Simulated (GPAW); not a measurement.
## ZrS2 (2H monolayer): G0W0 on several meshes in GPAW

Wanted: mesh dependence and cost of G0W0 for ZrS2 (2H monolayer).

Method: LDA and many-body steps on it, plane waves, in GPAW 26.7.0.

## Step 1: The structure

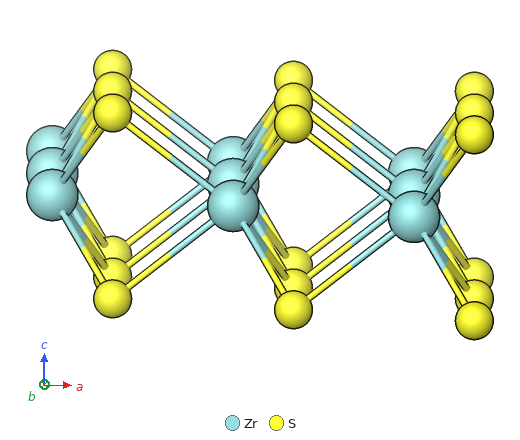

The cell as given, nearly edge on (zirconium light teal, sulfur yellow). 3×3×1 cells are drawn.

The cell holds 3 atoms: 1 Zr and 2 S. Its edges and angles: a = 3.487 Å, b = 3.487 Å, c = 14.600 Å, α = 90.0°, β = 90.0°, γ = 120.0°. Vacuum lies along c.

Coordinates:

```xyz
3
Lattice="3.4868 0.0000 0.0000 -1.7434 3.0197 0.0000 0.0000 0.0000 14.6000" Properties=species:S:1:pos:R:3
Zr    0.0000    2.0131    7.3000
S     1.7434    1.0066    8.8601
S     1.7434    1.0066    5.7399
```

The structure was relaxed with LDA. The runs that relaxed it are not among those shown.

## Step 2: Empty states on the mesh, 12×12×1 mesh, 259 bands

This step: GPAW 26.7.0; DFT, LDA, plane waves, PAW.

The sums over transitions need many empty states on a uniform mesh; this step solves for them.

run.py reads:

```python
import json
import numpy as np
from gpaw.mpi import world
from gpaw import GPAW

calc = GPAW('gs.gpw').fixed_density(kpts={'size': (12, 12, 1), 'gamma': True},
    parallel={'domain': 1, 'band': 1},
    txt='nscf.txt')
calc.diagonalize_full_hamiltonian(nbands=259)
calc.write('full.gpw', mode='all')
res = {}
kpts = calc.get_ibz_k_points()
res['kpts'] = kpts
res['eigenvalues'] = [calc.get_eigenvalues(kpt=k) for k in range(len(kpts))]
res['n_electrons'] = calc.get_number_of_electrons()

if world.rank == 0:
    with open('result.json', 'w') as f:
        json.dump(res, f, default=lambda x: x.tolist())
```

The run is started by

```bash
> mpirun -n 8 gpaw python run.py
```

Numbers of over 12 decimals in the logs are rounded to 6 here.

What it wrote:

```text
Diagonalizing LCAO Hamiltonian
Converting LCAO to pw mode
convergence criteria:
- Maximum integral of absolute [eigenst]ate change: 4e-08 eV^2 / valence electron
maximum number of iterations: 100

SCF iterations
|iter     |     time |      energy | eigst |  dens |
|iter:   1|  |             | +0.76 |       |
|iter:   2|  |             | -0.62 |       |
|iter:   3|  |             | -1.34 |       |
[...]
|iter:  12|  |             | -6.86 |       |
|iter:  13|  |             | -7.24 |       |
|iter:  14|  |             | -7.84c|       |
SCF steps: 14
  __  _  _
 | _ |_)|_||  |
 |__||  | ||/\| - 26.7.0

Input parameters:
  mode=PW(ecut=450.000000),
  convergence={'density': 1e-06, 'bands': -3},
  gpts=array([18, 18, 72]),
  kpts=MonkhorstPack(size=(12, 12, 1), gamma=True),
  maxiter=100,
  nbands=19,
  occupations=Occupations(name='fermi-dirac', width=0.001, fixmagmom=False),
  parallel={'domain': 1, 'band': 1},
  xc=XC(name='LDA')
Matrix size: 3279x3279
# Writing to full.gpw (mode='all')
  [... matrices ...]

timing:  # [seconds]
  Total: 114.112  # ━━━━━━━━━━━━━━━━━━━━━━━━━━━━━━━━━━━━━━━━━━━━━━━━━━━━━━━━━
```

Wall time 2 min (8 MPI ranks of Arm Neoverse V1, shared host); peak memory 8.2 GiB.

Numbers from this step:

* gap: 0.9006 eV
* k of the valence top: 0.1667, -0.0833, 0
* k of the conduction bottom: 0.4167, 0, 0
* least direct gap: 1.106 eV
* k points computed: 19
* lowest point of the top converged band, above the valence top: 76.4554 eV

On this mesh the gap is 0.901 eV.

## Step 3: 12×12×1

G0W0 replaces the xc potential by the self-energy, built once from these orbitals. Only a window of levels is corrected, while the sums run over the empty bands that the input names.

This step: G0W0 on LDA, plane waves, PAW.

run.py reads:

```python
import json
import numpy as np
from gpaw.mpi import world
from gpaw.response.g0w0 import G0W0

gw = G0W0('full.gpw',
    filename='gw',
    kpts=[0, 2, 6, 12],
    bands=(10, 14),
    ecut=48,
    nbands=116,
    truncation='2D',
    integrate_gamma='sphere',
    q0_correction=True,
    frequencies={'type': 'nonlinear', 'domega0': 0.15, 'omega2': 15.0},
    eta=0.1,
    nblocksmax=True)
gw.calculate()
res = {mode: {k: v for k, v in r.items() if k != 'sigma_eskwn'}
       for mode, r in gw.all_results.items()}

if world.rank == 0:
    with open('result.json', 'w') as f:
        json.dump(res, f, default=lambda x: x.tolist())
```

The run is started by

```bash
> mpirun -n 8 gpaw python run.py
```

What it wrote:

```text
Using integrator: PointIntegrator
NonLinearFrequencyDescriptor(from 0.000 to 95.411 eV, 176 points)
Nonperiodic BCs:  [False False  True]
Using integrator: PointIntegrator
NonLinearFrequencyDescriptor(from 0.000 to 95.411 eV, 176 points)
Nonperiodic BCs:  [False False  True]
Applying analytical 2D correction to W:
    Evaluating Gamma point contribution to W on a 13x13x1 grid
  ___  _ _ _
 |   || | | |
 | | || | | |
 |__ ||_____|
 |___|

BZ k-points: Symmetries present (total): 12

  [... matrices ...]
144 k-points: 12 x 12 x 1 Monkhorst-Pack grid + [1/24,1/24,0.000000]
19 k-points in the irreducible part of the Brillouin zone
       k-points in crystal coordinates                weights
   0:    -0.00000000   -0.00000000    0.00000000          1/144
   1:     0.08333333   -0.00000000    0.00000000          6/144
   2:     0.16666667   -0.08333333    0.00000000          6/144
   3:     0.16666667   -0.00000000    0.00000000          6/144
   4:     0.25000000   -0.08333333    0.00000000         12/144
   5:     0.25000000   -0.00000000    0.00000000          6/144
   6:     0.33333333   -0.16666667    0.00000000          6/144
   7:     0.33333333   -0.08333333    0.00000000         12/144
   8:     0.33333333   -0.00000000    0.00000000          6/144
   9:     0.33333333    0.33333333    0.00000000          2/144
          ...
  18:     0.50000000    0.50000000    0.00000000          3/144

Distributing spins, k-points and bands (1 x 4 x 4) over 1 process
Number of blocks: 8

Quasi particle states:
k-points (IBZ indices): [0, 2, 6, 12]
Band range: (10, 14)
  [... matrices ...]
Computational parameters:
Plane wave cut-off: 48 eV
Number of bands: 116
Coulomb cutoff: 2D
Broadening: 0.1 eV

fxc modes: GW
Kernel: RPA
Using full-frequency real axis integration
Summing all q:

Calculating screened Coulomb potential
2D Coulomb truncation
NonLinearFrequencyDescriptor(from 0.000 to 95.411 eV, 176 points)
Removing empty qpoint cache files...

Calculating chi0 body with:
    Ground state adapter containing:
    Number of spins: 1
    Number of kpoints: 144
    Number of irreducible kpoints: 19
    Number of completely occupied states: 12
    Number of partially occupied states: 12
    Occupied states memory: 4.271484375 M / cpu

    Linear response parametrization:
    q_c: [-2.0816681711721685e-17, -2.0816681711721685e-17, 0.0]
    Number of frequency points: 176
    Planewave cutoff: 48.0
    Number of bands: 116
    Number of planewaves: 95
    Broadening (eta): 0.1
    comm.size: 8
    kncomm.size: 1
    blockcomm.size: 8

    Memory estimate of potentially large arrays:
        chi0_wGG: 3.029633 M / cpu
Integrating chi0 body.

Symmetries of q_c:
    Direct symmetries (Uq -> q): 12
    Indirect symmetries (TUq -> q): 12
In total 24 allowed symmetries.

  [... matrices ...]
19 groups of equivalent kpoints. 86.805556% reduction.

Integral kind: spectral function
Integrating chi0 head and wings.

Symmetries of q_c:
    Direct symmetries (Uq -> q): 12
    Indirect symmetries (TUq -> q): 12
In total 24 allowed symmetries.

  [... matrices ...]
19 groups of equivalent kpoints. 86.805556% reduction.

Integral kind: spectral function wings

Calculating chi0 body with:
    Ground state adapter containing:
    Number of spins: 1
    Number of kpoints: 144
    Number of irreducible kpoints: 19
    Number of completely occupied states: 12
    Number of partially occupied states: 12
[... the further q-points ...]

Results:
f:      Occupation numbers
eps:     KS-eigenvalues [eV]
vxc:     KS vxc [eV]
exx:     Exact exchange [eV]
sigma:   Self-energies [eV]
dsigma:  Self-energy derivatives
Z:       Renormalization factors
qp:      QP-energies [eV]

k-point 0 (0): (-0.000, -0.000, 0.000)                GW
band       f     eps     vxc     exx   sigma  dsigma       Z      qp
                                                                   GW
  10   1.000  -2.473 -16.399 -18.322   1.931  -0.389   0.720  -2.467
  11   1.000  -2.346 -14.274 -16.993   2.236  -0.417   0.706  -2.686
  12   0.000   0.413 -15.375  -9.670  -3.820  -0.443   0.693   1.719
  13   0.000   2.008 -16.852 -11.565  -3.203  -0.356   0.737   3.546

k-point 1 (2): (0.167, -0.083, 0.000)                GW
band       f     eps     vxc     exx   sigma  dsigma       Z      qp
                                                                   GW
  10   1.000  -2.895 -16.038 -18.192   2.108  -0.419   0.705  -2.927
  11   1.000  -1.961 -15.220 -17.671   2.087  -0.387   0.721  -2.223
[...]
k-point 2 (6): (0.333, -0.167, 0.000)                GW
band       f     eps     vxc     exx   sigma  dsigma       Z      qp
                                                                   GW
[...]
k-point 3 (12): (0.417, -0.000, 0.000)                GW
band       f     eps     vxc     exx   sigma  dsigma       Z      qp
                                                                   GW
[...]
11   1.000  -2.328 -15.312 -17.950   2.303  -0.423   0.703  -2.563
  12   0.000  -1.061 -14.233  -9.616  -3.041  -0.344   0.744   0.112
  13   0.000   2.256 -18.283 -11.426  -4.429  -0.432   0.698   3.952
```

It took 4.3 min on 8 MPI ranks; peak memory 3.9 GiB; 35 min of CPU time.

This step gave:

```
G0W0 gap on the mesh                         : 2.334 eV
least direct G0W0 gap on the computed points : 2.676 eV
Z at the valence top                         : 0.7159
Z at the conduction bottom                   : 0.7442
starting gap on the mesh                     : 0.9006 eV
k of the valence top                         : 0.3333, -0.1667, 0
k of the conduction bottom                   : 0.4167, 0, 0
```

The gap on the mesh goes from 0.90 eV to 2.33 eV, a correction of +1.43 eV.

## Step 4: Empty states on the mesh, 6×6×1 mesh, 126 bands

This step: DFT, LDA, plane waves, PAW.

run.py reads:

```python
import json
import numpy as np
from gpaw.mpi import world
from gpaw import GPAW

calc = GPAW('gs.gpw').fixed_density(kpts={'size': (6, 6, 1), 'gamma': True},
    nbands=147,
    convergence={'bands': 126},
    txt='nscf.txt')
calc.write('full.gpw', mode='all')
res = {}
kpts = calc.get_ibz_k_points()
res['kpts'] = kpts
res['eigenvalues'] = [calc.get_eigenvalues(kpt=k) for k in range(len(kpts))]
res['n_electrons'] = calc.get_number_of_electrons()

if world.rank == 0:
    with open('result.json', 'w') as f:
        json.dump(res, f, default=lambda x: x.tolist())
```

The run is started by

```bash
> mpirun -n 8 gpaw python run.py
```

What it wrote:

```text
Diagonalizing LCAO Hamiltonian
Converting LCAO to pw mode
convergence criteria:
- Maximum integral of absolute [eigenst]ate change: 4e-08 eV^2 / valence electron
maximum number of iterations: 100

SCF iterations
|iter     |     time |      energy | eigst |  dens |
|iter:   1|  |             | +4.13 |       |
|iter:   2|  |             | +2.87 |       |
|iter:   3|  |             | +1.72 |       |
[...]
|iter:  12|  |             | -6.67 |       |
|iter:  13|  |             | -7.27 |       |
|iter:  14|  |             | -7.67c|       |
SCF steps: 14
  __  _  _
 | _ |_)|_||  |
 |__||  | ||/\| - 26.7.0

Input parameters:
  mode=PW(ecut=450.000000),
  convergence={'bands': 126},
  gpts=array([18, 18, 72]),
  kpts=MonkhorstPack(size=(6, 6, 1), gamma=True),
  maxiter=100,
  nbands=147,
  occupations=Occupations(name='fermi-dirac', width=0.001, fixmagmom=False),
  parallel={},
  xc=XC(name='LDA')
# Writing to full.gpw (mode='all')
  [... matrices ...]

timing:  # [seconds]
  Total: 0.063  # ━━━━━━━━━━━━━━━━━━━━━━━━━━━━━━━━━━━━━━━━━━━━━━━━━━━━━━━━━━━
```

Elapsed: 20 s, on 8 MPI ranks; peak memory 1.4 GiB.

Numbers from this step:

* gap: 0.9196 eV
* k of the valence top: 0.3333, -0.1667, 0
* k of the conduction bottom: 0.3333, 0, 0
* least direct gap: 1.106 eV
* k points computed: 7
* lowest point of the top converged band, above the valence top: 46.12 eV

On this mesh the gap is 0.920 eV.

## Step 5: 6×6×1

This step: G0W0 on LDA, plane waves, PAW.

run.py reads:

```python
import json
import numpy as np
from gpaw.mpi import world
from gpaw.response.g0w0 import G0W0

gw = G0W0('full.gpw',
    filename='gw',
    kpts=[0, 2, 3],
    bands=(10, 14),
    ecut=48,
    nbands=116,
    truncation='2D',
    integrate_gamma='sphere',
    q0_correction=True,
    frequencies={'type': 'nonlinear', 'domega0': 0.15, 'omega2': 15.0},
    eta=0.1,
    nblocksmax=True)
gw.calculate()
res = {mode: {k: v for k, v in r.items() if k != 'sigma_eskwn'}
       for mode, r in gw.all_results.items()}

if world.rank == 0:
    with open('result.json', 'w') as f:
        json.dump(res, f, default=lambda x: x.tolist())
```

The run is started by

```bash
> mpirun -n 8 gpaw python run.py
```

What it wrote:

```text
Using integrator: PointIntegrator
NonLinearFrequencyDescriptor(from 0.000 to 95.411 eV, 176 points)
Nonperiodic BCs:  [False False  True]
Using integrator: PointIntegrator
NonLinearFrequencyDescriptor(from 0.000 to 95.411 eV, 176 points)
Nonperiodic BCs:  [False False  True]
Applying analytical 2D correction to W:
    Evaluating Gamma point contribution to W on a 27x27x1 grid
  ___  _ _ _
 |   || | | |
 | | || | | |
 |__ ||_____|
 |___|

BZ k-points: Symmetries present (total): 12

  [... matrices ...]
36 k-points: 6 x 6 x 1 Monkhorst-Pack grid + [1/12,1/12,0.000000]
7 k-points in the irreducible part of the Brillouin zone
       k-points in crystal coordinates                weights
   0:     0.00000000    0.00000000    0.00000000          1/36
   1:     0.16666667    0.00000000    0.00000000          6/36
   2:     0.33333333   -0.16666667    0.00000000          6/36
   3:     0.33333333    0.00000000    0.00000000          6/36
   4:     0.33333333    0.33333333    0.00000000          2/36
   5:     0.50000000    0.33333333    0.00000000         12/36
   6:     0.50000000    0.50000000    0.00000000          3/36

Distributing spins, k-points and bands (1 x 3 x 4) over 1 process
Number of blocks: 8

Quasi particle states:
k-points (IBZ indices): [0, 2, 3]
Band range: (10, 14)
  [... matrices ...]
Computational parameters:
Plane wave cut-off: 48 eV
Number of bands: 116
Coulomb cutoff: 2D
Broadening: 0.1 eV

fxc modes: GW
Kernel: RPA
Using full-frequency real axis integration
Summing all q:

Calculating screened Coulomb potential
2D Coulomb truncation
NonLinearFrequencyDescriptor(from 0.000 to 95.411 eV, 176 points)
Removing empty qpoint cache files...

Calculating chi0 body with:
    Ground state adapter containing:
    Number of spins: 1
    Number of kpoints: 36
[...]
comm.size: 8
    kncomm.size: 1
    blockcomm.size: 8

    Memory estimate of potentially large arrays:
        chi0_wGG: 3.029633 M / cpu
Integrating chi0 body.

Symmetries of q_c:
    Direct symmetries (Uq -> q): 12
    Indirect symmetries (TUq -> q): 12
In total 24 allowed symmetries.

  [... matrices ...]
7 groups of equivalent kpoints. 80.555556% reduction.

Integral kind: spectral function
Integrating chi0 head and wings.

Symmetries of q_c:
    Direct symmetries (Uq -> q): 12
    Indirect symmetries (TUq -> q): 12
In total 24 allowed symmetries.

  [... matrices ...]
7 groups of equivalent kpoints. 80.555556% reduction.

Integral kind: spectral function wings

Calculating chi0 body with:
    Ground state adapter containing:
    Number of spins: 1
    Number of kpoints: 36
    Number of irreducible kpoints: 7
    Number of completely occupied states: 12
    Number of partially occupied states: 12
[... the further q-points ...]

Results:
f:      Occupation numbers
eps:     KS-eigenvalues [eV]
vxc:     KS vxc [eV]
exx:     Exact exchange [eV]
sigma:   Self-energies [eV]
dsigma:  Self-energy derivatives
Z:       Renormalization factors
qp:      QP-energies [eV]

k-point 0 (0): (0.000, 0.000, 0.000)                GW
band       f     eps     vxc     exx   sigma  dsigma       Z      qp
                                                                   GW
  10   1.000  -2.473 -16.399 -18.321   1.877  -0.385   0.722  -2.505
  11   1.000  -2.346 -14.274 -16.988   2.167  -0.407   0.711  -2.735
  12   0.000   0.413 -15.375  -9.666  -3.753  -0.430   0.700   1.780
[...]
k-point 1 (2): (0.333, -0.167, 0.000)                GW
band       f     eps     vxc     exx   sigma  dsigma       Z      qp
                                                                   GW
[...]
k-point 2 (3): (0.333, 0.000, 0.000)                GW
band       f     eps     vxc     exx   sigma  dsigma       Z      qp
                                                                   GW
[...]
12   0.000  -1.052 -14.530  -9.575  -3.197  -0.341   0.746   0.259
  13   0.000   2.060 -17.628 -11.163  -4.109  -0.422   0.703   3.718
```

Run time: 33 s. Hardware: 8 MPI ranks; peak memory 2.5 GiB; 4 min of CPU time.

This step gave:

| Property | Result |
| --- | --- |
| G0W0 gap on the points computed | 2.522 eV |
| least direct G0W0 gap on the computed points | 2.773 eV |
| Z at the valence top | 0.7207 |
| Z at the conduction bottom | 0.7458 |
| starting gap on the mesh | 0.9196 eV |
| k of the valence top | 0.3333, -0.1667, 0 |
| k of the conduction bottom | 0.3333, 0, 0 |

Against G0W0 in GPAW (12×12×1 mesh, 116 bands, screening to 48 eV, full frequency, Hilbert transform), the gap moves by +0.189 eV.

## Step 6: The runs together

Times are wall times on 8 MPI ranks of Arm Neoverse V1, shared host, good to a factor of about two.

| run | mesh | bands | screening cutoff (eV) | DFT gap (eV) | gap on the mesh (eV) | direct (eV) | time |
| --- | --- | --- | --- | --- | --- | --- | --- |
| 12×12×1 | 12×12×1 | 116 | 48 | 0.901 | 2.334 | 2.676 | 4.3 min |
| 6×6×1 | 6×6×1 | 116 | 48 | 0.920 | 2.522 | 2.773 | 33 s |

## Step 7: Outcome

```
12×12×1      : 2.334 eV
6×6×1        : 2.522 eV
known limits : not at the basis limit; no spin-orbit coupling
```

In words: 6×6×1: +0.189 eV against 12×12×1, +0.019 eV of it in the start. Bands and cutoff are finite, so the gap is not at the basis limit. The miss can reach some tenths of an eV and take either sign; the mesh is an error of its own. These stock PAW sets were not made for GW. A denser mesh or path gives a starting gap of 0.83 eV: the GW mesh misses a band edge, so its gaps are not the fundamental one. The many-body steps are scalar-relativistic: spin-orbit coupling is not in them.

[Paths, hosts, dates, memory and timing lines, banners, echoed tables and standing remarks are left out of the program output.]

[Logs are printed without paths, hosts, clocks, repeated set-up lines and the standing remarks that a program may print on its own settings, such as how far it seeks lower states.]

[Runs of the session that timed out or met a known fault of the program may be left out.]

[Hosts, paths, dates, database ids (printed as entryN), source tags and the programs' standing remarks are cut or masked in the printed files.]
